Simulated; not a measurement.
Run report: C$_{18}$HF, nudged elastic band (part 2 of 2)

C$_{18}$HF (slab, 20 atoms in the cell); DFT PBE, scalar-relativistic, plane waves, PAW, no spin polarisation; cutoff 420 eV, 2×2×1 k-mesh, Gaussian smearing of 0.02 eV. One setting was made poor on purpose. It belongs to a series of runs on one base structure; here: band between the two ends.

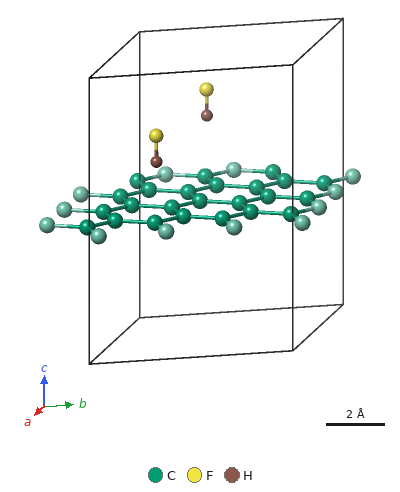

The input geometry (ball-and-stick view of the cell of the calculation, with the vacuum cut short, seen slightly off an axis; neighbours outside the cell are drawn fainter).

## Output, continued
```
  k-point 2: bands = ["-22.0301", "-20.5929", "-20.4645", "-19.2696", "-19.2400", "-16.9050", "-16.8220", "-16.7349", "-16.7155", "-16.0020", "-14.9241", "-13.2663", "-13.1067", "-13.0514", "-13.0402", "-9.9837", "-9.7762", "-9.7623", "-9.7300", "-9.5980", "-9.4384", "-8.9584", "-8.4201", "-8.1793", "-8.1301", "-8.1067", "-7.5057", "-7.0924", "-7.0155", "-6.8995", "-5.9218", "-5.7685", "-5.7533", "-4.4201", "-4.3676", "-4.2152", "-4.0328", "-3.3795", "-3.0274", "-2.9269", "-0.9000", "0.2941", "0.8406", "0.9220", "0.9714", "2.8506", "3.1107", "3.5417", "4.2001", "4.4559", "4.6410", "4.8277", "4.8651", "5.1832", "5.2573", "5.6014", "5.9353", "6.0657", "6.4106", "6.5880"]
  k-point 3: bands = ["-22.0310", "-20.5589", "-20.4959", "-19.2892", "-19.2274", "-16.8668", "-16.8291", "-16.7538", "-16.7266", "-15.9858", "-14.9278", "-13.2548", "-13.1140", "-13.0848", "-13.0247", "-10.0284", "-9.8078", "-9.7288", "-9.7021", "-9.5984", "-9.4363", "-9.0314", "-8.4323", "-8.1771", "-8.0797", "-8.0463", "-7.4755", "-7.0526", "-6.9890", "-6.9320", "-5.9640", "-5.8509", "-5.5000", "-4.6072", "-4.4391", "-4.2855", "-4.0857", "-3.3826", "-2.9752", "-2.7177", "-1.1199", "0.4023", "0.8709", "0.8940", "1.0324", "2.8502", "3.0401", "3.5792", "4.2738", "4.3481", "4.5935", "4.8814", "4.9393", "5.1966", "5.2499", "5.6565", "5.9470", "6.1193", "6.3325", "6.5222"]
this run last wrote the band of iteration 16 to [file]
--- NEB band (6 images, 16 band iterations, 556 SCF iterations) ---
  forward barrier  = 2.807304 eV
  backward barrier = 0.579647 eV
  lagrangian_above_aufbau_ev (what the smearing adds, to first order; not taken off the barriers): saddle image -0.000000 eV, end points -0.000000 and -0.000000 eV
  energies are F+E_penalty+E_count in eV, relative to image 0
  image     s (Å)  Δ vs image 0  max|band force component| (eV/Å)
      0    0.0000      0.000000                                 —
      1    0.9699      0.000028                          1.677e-2
      2    1.9396      0.005125                          1.335e-2
      3    2.9091      0.177969                          5.443e-3
  *   4    3.8786      2.807304                          4.603e-3
      5    4.8481      2.227657                                 —
  highest-image geometry (image 4):
  cell:  # Å, volume = 568.7750 Å³
    - [7.398, 0.0, 0.0]
    - [-3.699, 6.406856, 0.0]
    - [0.0, 0.0, 12.0]
  atoms:
    - { symbol: C, position: [0.0023599618976017597, -0.004544802053989556, 0.07341718762167915] }
    - { symbol: C, position: [0.22390487034227285, 0.1063358722671268, 0.07992596539602159] }
    - { symbol: C, position: [-0.003238226409493228, 0.32686546924102267, 0.09982229143271139] }
    - { symbol: C, position: [0.22588602697386545, 0.441440412352841, 0.08746204533144754] }
    - { symbol: C, position: [0.002356588460694531, 0.6638936887994542, 0.0734635088454959] }
    - { symbol: C, position: [0.22390318931778633, 0.7745621113167827, 0.07992863481096238] }
    - { symbol: C, position: [0.3356831721759731, -0.003662058801132528, 0.08300974308380445] }
    - { symbol: C, position: [0.5601304103351109, 0.1085548726134184, 0.08583719228312756] }
    - { symbol: C, position: [0.33580984267161607, 0.33106595576393205, 0.08024004401764816] }
    - { symbol: C, position: [0.5565698773833196, 0.44137304851230874, 0.07249135855258165] }
    - { symbol: C, position: [0.33580813539702875, 0.6617372996267162, 0.08022245948384712] }
    - { symbol: C, position: [0.5565672150361548, 0.7721878801790152, 0.07243583997239127] }
    - { symbol: C, position: [0.6696892992016612, -0.005306409357970389, 0.07385915427245031] }
    - { symbol: C, position: [0.8878520146613377, 0.10229893965480116, 0.07437464496211826] }
    - { symbol: C, position: [0.6696869187353576, 0.33198584237448076, 0.07393930615093271] }
    - { symbol: C, position: [0.8878490047513061, 0.4425424414775148, 0.07446125654085813] }
    - { symbol: C, position: [0.6682060747590444, 0.6625997635410233, 0.0702914061959389] }
    - { symbol: C, position: [0.8901975889405196, 0.7735942849233217, 0.07030263312492735] }
    - { symbol: F, position: [0.6784435141024545, 0.16743884978874124, 0.2579921047812648] }
    - { symbol: H, position: [0.9314625892663877, 0.29409569778059097, 0.19418971513979133] }
```

## The last band as extended XYZ (Å, eV, eV/Å)
```
20
Lattice="7.3980 0.0000 0.0000 -3.6990 6.4069 0.0000 0.0000 0.0000 12.0000" Properties=species:S:1:pos:R:3:forces:R:3 image=0 energy=-5340.77184
C    -0.2144   -0.1222    0.9275   -0.0012   0.0040  -0.0018
C     1.0206    0.5909    0.9265   -0.0065  -0.0052   0.0000
C    -1.4349    2.0073    0.9371    0.0138   0.0070  -0.0027
C    -0.2128    2.7128    0.9334   -0.0067  -0.0018   0.0033
C    -2.6794    4.1353    0.9274    0.0080  -0.0022  -0.0007
C    -1.4338    4.8542    0.9270   -0.0146  -0.0065   0.0003
C     2.2652   -0.1279    0.9269    0.0065   0.0071  -0.0008
C     3.4845    0.5761    0.9285   -0.0126  -0.0035   0.0000
C     1.0217    1.9987    0.9282    0.0053   0.0070   0.0019
C     2.2655    2.7184    0.9273   -0.0051  -0.0031   0.0009
C    -0.2143    4.1514    0.9287    0.0083  -0.0047   0.0022
C     1.0205    4.8625    0.9280    0.0000   0.0002   0.0004
C     4.7184   -0.1368    0.9291    0.0098  -0.0057  -0.0007
C     5.9637    0.5804    0.9314    0.0042  -0.0130  -0.0034
C     3.4839    2.0138    0.9284   -0.0048   0.0032   0.0004
C     4.7170    2.7276    0.9305   -0.0023   0.0131   0.0000
C     2.2653    4.1433    0.9276   -0.0007   0.0024   0.0005
C     3.4843    4.8472    0.9268   -0.0020   0.0012   0.0002
F     6.4195    2.1652    4.1588   -0.0005  -0.0001  -0.0204
H     6.3982    2.1723    3.2208    0.0011   0.0008   0.0208
20
Lattice="7.3980 0.0000 0.0000 -3.6990 6.4069 0.0000 0.0000 0.0000 12.0000" Properties=species:S:1:pos:R:3:forces:R:3 image=1 energy=-5340.77181
C    -0.1409   -0.0579    0.9062   -0.0085  -0.0153   0.0009
C     1.0770    0.6466    0.9040    0.0145   0.0043  -0.0004
C    -1.3776    2.0650    0.9138   -0.0139   0.0063   0.0009
C    -0.1404    2.7786    0.9080   -0.0036   0.0115  -0.0004
C    -2.6226    4.2100    0.9055    0.0077   0.0006   0.0006
C    -1.3776    4.9281    0.9055   -0.0032  -0.0110   0.0000
C     2.3214   -0.0716    0.9042   -0.0071   0.0088   0.0000
C     3.5564    0.6414    0.9044   -0.0009   0.0126   0.0006
C     1.0771    2.0738    0.9046    0.0169  -0.0011  -0.0006
C     2.3214    2.7925    0.9041   -0.0062  -0.0090  -0.0008
C    -0.1420    4.2151    0.9061   -0.0064  -0.0058  -0.0006
C     1.0768    4.9177    0.9057    0.0133  -0.0001  -0.0004
C     4.7743   -0.0631    0.9066    0.0122   0.0015  -0.0004
C     6.0204    0.6547    0.9112   -0.0103  -0.0080   0.0005
C     3.5562    2.0789    0.9045   -0.0038  -0.0089  -0.0006
C     4.7738    2.7839    0.9072    0.0109  -0.0043   0.0003
C     2.3214    4.1996    0.9054   -0.0038   0.0108  -0.0001
C     3.5567    4.9125    0.9051   -0.0081   0.0083   0.0004
F     6.0546    1.6388    4.1369    0.0011  -0.0005  -0.0016
H     6.0622    1.6434    3.1990   -0.0008  -0.0009   0.0019
20
Lattice="7.3980 0.0000 0.0000 -3.6990 6.4069 0.0000 0.0000 0.0000 12.0000" Properties=species:S:1:pos:R:3:forces:R:3 image=2 energy=-5340.76671
C    -0.0531   -0.0294    0.8908    0.0026  -0.0042  -0.0019
C     1.1655    0.6757    0.8875    0.0069  -0.0091  -0.0026
C    -1.2999    2.1006    0.8941   -0.0093  -0.0003   0.0003
C    -0.0528    2.8193    0.8906   -0.0049   0.0093  -0.0003
C    -2.5338    4.2502    0.8866    0.0083   0.0085  -0.0004
C    -1.3001    4.9623    0.8868   -0.0094  -0.0039  -0.0018
C     2.3989   -0.0367    0.8846   -0.0115   0.0047  -0.0002
C     3.6439    0.6824    0.8814    0.0007   0.0059   0.0008
C     1.1656    2.1140    0.8874    0.0084   0.0087  -0.0012
C     2.3989    2.8265    0.8846   -0.0106   0.0003  -0.0012
C    -0.0544    4.2436    0.8875    0.0040  -0.0111  -0.0016
C     1.1653    4.9467    0.8864    0.0035  -0.0095  -0.0004
C     4.8626   -0.0230    0.8853    0.0050   0.0097   0.0004
C     6.0979    0.6895    0.8941   -0.0059  -0.0079  -0.0064
C     3.6440    2.1076    0.8816   -0.0038  -0.0133   0.0010
C     4.8626    2.8129    0.8857    0.0072  -0.0022  -0.0002
C     2.3989    4.2345    0.8867   -0.0070   0.0051  -0.0012
C     3.6445    4.9532    0.8875   -0.0020   0.0087  -0.0002
F     5.3458    1.3751    4.0553    0.0149   0.0030   0.0039
H     5.6582    1.4004    3.1715    0.0029  -0.0025   0.0137
20
Lattice="7.3980 0.0000 0.0000 -3.6990 6.4069 0.0000 0.0000 0.0000 12.0000" Properties=species:S:1:pos:R:3:forces:R:3 image=3 energy=-5340.59387
C    -0.0022   -0.0280    0.9099   -0.0089   0.0075   0.0044
C     1.2344    0.6866    0.9290   -0.0101   0.0075  -0.0383
C    -1.2235    2.1038    0.9338    0.0218   0.0067  -0.2093
C    -0.0017    2.8093    0.9490   -0.0113  -0.0128  -0.0897
C    -2.4652    4.2313    0.9102   -0.0091  -0.0104   0.0041
C    -1.2218    4.9483    0.9298    0.0072  -0.0024  -0.0376
C     2.4772   -0.0310    0.9234    0.0013  -0.0057  -0.0689
C     3.6946    0.6720    0.8952   -0.0162  -0.0154  -0.1139
C     1.2342    2.0946    0.9333   -0.0079  -0.0140  -0.0380
C     2.4765    2.8128    0.9034    0.0107  -0.0026   0.0081
C    -0.0031    4.2443    0.9337   -0.0120   0.0108  -0.0377
C     1.2342    4.9572    0.9036   -0.0083   0.0108   0.0089
C     4.9313   -0.0440    0.8831   -0.0215  -0.0017  -0.0184
C     6.1757    0.6725    0.8970    0.0068   0.0220  -0.0130
C     3.6927    2.1086    0.8838   -0.0071  -0.0072  -0.0183
C     4.9291    2.8243    0.8968    0.0103  -0.0044  -0.0145
C     2.4767    4.2400    0.8986    0.0036  -0.0044   0.0238
C     3.6954    4.9438    0.8987   -0.0024  -0.0074   0.0234
F     4.8011    1.3100    3.4712    0.3071   0.1771   0.2561
H     5.4326    1.6667    2.8603   -0.2541  -0.1540   0.3690
20
Lattice="7.3980 0.0000 0.0000 -3.6990 6.4069 0.0000 0.0000 0.0000 12.0000" Properties=species:S:1:pos:R:3:forces:R:3 image=4 energy=-5337.96453
C     0.0343   -0.0291    0.8810   -0.0051  -0.0029   0.0092
C     1.2631    0.6813    0.9591   -0.0037   0.0045   0.0077
C    -1.2330    2.0942    1.1979   -0.0155  -0.0087  -0.0514
C     0.0382    2.8282    1.0495   -0.0161  -0.0098   0.0164
C    -2.4383    4.2535    0.8816   -0.0054  -0.0030   0.0089
C    -1.2087    4.9625    0.9591    0.0025  -0.0056   0.0077
C     2.4969   -0.0235    0.9961    0.0048   0.0022  -0.0049
C     3.7423    0.6955    1.0300   -0.0052  -0.0030  -0.1120
C     1.2597    2.1211    0.9629   -0.0060  -0.0067   0.0120
C     2.4849    2.8278    0.8699   -0.0039  -0.0027   0.0093
C     0.0365    4.2397    0.9627   -0.0085  -0.0020   0.0122
C     1.2612    4.9473    0.8692   -0.0046  -0.0020   0.0104
C     4.9740   -0.0340    0.8863   -0.0110  -0.0030  -0.0215
C     6.1899    0.6554    0.8925    0.0008  -0.0002  -0.0224
C     3.7263    2.1270    0.8873   -0.0076  -0.0077  -0.0234
C     4.9313    2.8353    0.8935    0.0000   0.0006  -0.0243
C     2.4924    4.2452    0.8435   -0.0049  -0.0033   0.0176
C     3.7242    4.9563    0.8436   -0.0042  -0.0028   0.0148
F     4.3998    1.0728    3.0959    0.2562   0.1491   0.1267
H     5.8031    1.8842    2.3303   -0.1624  -0.0931   0.0070
20
Lattice="7.3980 0.0000 0.0000 -3.6990 6.4069 0.0000 0.0000 0.0000 12.0000" Properties=species:S:1:pos:R:3:forces:R:3 image=5 energy=-5338.54418
C     0.0626   -0.0180    0.8324    0.0250  -0.0032  -0.0143
C     1.2902    0.6851    0.9042   -0.0070  -0.0007   0.0067
C    -1.1728    2.1231    1.2681    0.0211   0.0019   0.0111
C     0.0949    2.8559    0.9559   -0.0110  -0.0159   0.0012
C    -2.4098    4.2641    0.8337    0.0071   0.0201   0.0026
C    -1.1872    4.9762    0.9041   -0.0071  -0.0077   0.0031
C     2.4998   -0.0270    0.9691    0.0153  -0.0008  -0.0004
C     3.7639    0.7016    1.2879   -0.0022   0.0051  -0.0054
C     1.2989    2.1407    0.8943    0.0198   0.0003  -0.0029
C     2.5239    2.8405    0.8229   -0.0129  -0.0067  -0.0043
C     0.0777    4.2560    0.8934    0.0063   0.0165  -0.0055
C     1.2963    4.9665    0.8194   -0.0100  -0.0051   0.0004
C     5.0193   -0.0155    0.9209   -0.0198  -0.0130   0.0024
C     6.2132    0.6683    0.9274   -0.0081   0.0111   0.0073
C     3.7693    2.1485    0.9273    0.0018   0.0083  -0.0163
C     4.9589    2.8406    0.9331   -0.0167  -0.0048  -0.0056
C     2.5259    4.2591    0.7787   -0.0006  -0.0066   0.0106
C     3.7571    4.9700    0.7856    0.0105  -0.0048   0.0000
F     3.7923    0.7126    2.7950   -0.0050  -0.0017   0.0161
H     6.2135    2.1100    2.3866   -0.0063   0.0077  -0.0066
```

This output came from the following input.

## Input
```yaml
crystal:
  lattice:
    - [7.398, 0.0, 0.0]
    - [-3.699, 6.406856, 0.0]
    - [0.0, 0.0, 12.0]
  atoms:
    - { symbol: C, position: [-0.03851474, -0.01907403, 0.07729214] }
    - { symbol: C, position: [0.18406811, 0.09223501, 0.07721009] }
    - { symbol: C, position: [-0.03731262, 0.31330092, 0.07808955] }
    - { symbol: C, position: [0.18293886, 0.42341895, 0.07778366] }
    - { symbol: C, position: [-0.03945067, 0.64544871, 0.07728082] }
    - { symbol: C, position: [0.18502825, 0.75766153, 0.07725348] }
    - { symbol: C, position: [0.29621319, -0.01996774, 0.07723983] }
    - { symbol: C, position: [0.51596214, 0.08991466, 0.07737204] }
    - { symbol: C, position: [0.29408459, 0.31195986, 0.07735393] }
    - { symbol: C, position: [0.51838495, 0.42429861, 0.07727547] }
    - { symbol: C, position: [0.29501174, 0.64796815, 0.07738994] }
    - { symbol: C, position: [0.51741692, 0.75894988, 0.07733182] }
    - { symbol: C, position: [0.62712255, -0.02134628, 0.07742892] }
    - { symbol: C, position: [0.85142273, 0.09058868, 0.07761875] }
    - { symbol: C, position: [0.62808681, 0.31432309, 0.07736695] }
    - { symbol: C, position: [0.85046896, 0.425725, 0.07753997] }
    - { symbol: C, position: [0.62954682, 0.64669815, 0.07730343] }
    - { symbol: C, position: [0.84926598, 0.75656418, 0.07723398] }
    - { symbol: F, position: [1.03670604, 0.33794761, 0.34656894] }
    - { symbol: H, position: [1.03437497, 0.33905154, 0.26839899] }
basis:
  ecutwfc: 420.0
kpoints:
  mp_grid: { grid: [2, 2, 1] }
hamiltonian:
  xc: pbe
scf:
  occupations: { method: gaussian, width: 0.02 }
  lower_state_search: "off"
  max_iter: 67
neb:
  images: 4
  f_tol: 0.05
  max_iterations: 50
  order_check: false
  climbing: false
  final_atoms:
    - { symbol: C, position: [0.00705894, -0.00281012, 0.06936501] }
    - { symbol: C, position: [0.22787478, 0.10693897, 0.07534686] }
    - { symbol: C, position: [0.00715941, 0.3313758, 0.10567893] }
    - { symbol: C, position: [0.23570388, 0.44575549, 0.07965529] }
    - { symbol: C, position: [0.00703814, 0.66555302, 0.0694766] }
    - { symbol: C, position: [0.2278741, 0.77669798, 0.07534394] }
    - { symbol: C, position: [0.33578992, -0.004219, 0.08076083] }
    - { symbol: C, position: [0.56352687, 0.10950041, 0.10732911] }
    - { symbol: C, position: [0.34263623, 0.33411916, 0.07452114] }
    - { symbol: C, position: [0.56283267, 0.44334936, 0.06857796] }
    - { symbol: C, position: [0.34265367, 0.66429544, 0.0744522] }
    - { symbol: C, position: [0.5628251, 0.77519099, 0.06828397] }
    - { symbol: C, position: [0.67725607, -0.00241873, 0.07674055] }
    - { symbol: C, position: [0.89199757, 0.10430458, 0.07728707] }
    - { symbol: C, position: [0.67717553, 0.33534355, 0.07727459] }
    - { symbol: C, position: [0.89199427, 0.44337372, 0.07775525] }
    - { symbol: C, position: [0.67380712, 0.66476616, 0.06488776] }
    - { symbol: C, position: [0.89572069, 0.77572701, 0.06546288] }
    - { symbol: F, position: [0.56821674, 0.1112234, 0.23291933] }
    - { symbol: H, position: [1.00456199, 0.32934014, 0.19888067] }
```

Launched with:
```bash
dft run input.yaml --threads 1 --pin off --max-ram 3072MiB --backend cpu --events-out ev --progress --plain --runs-dir out
```

## Key numbers

```csv
quantity,value
outcome,converged
"highest image above the start",2.807 eV
"highest image above the end",0.580 eV
electrons treated,80
hardware,"1 thread of Intel Xeon (Granite Rapids), 16 GiB of memory available, shared host"
wall time,4.3 min
peak memory,0.99 GiB
```

## Notes

A deliberately poor setting: no climbing. The k-point mesh may be coarse for a cell of this size, so the results may not be converged. Whether the highest image is a saddle point, and of what order, was not checked.
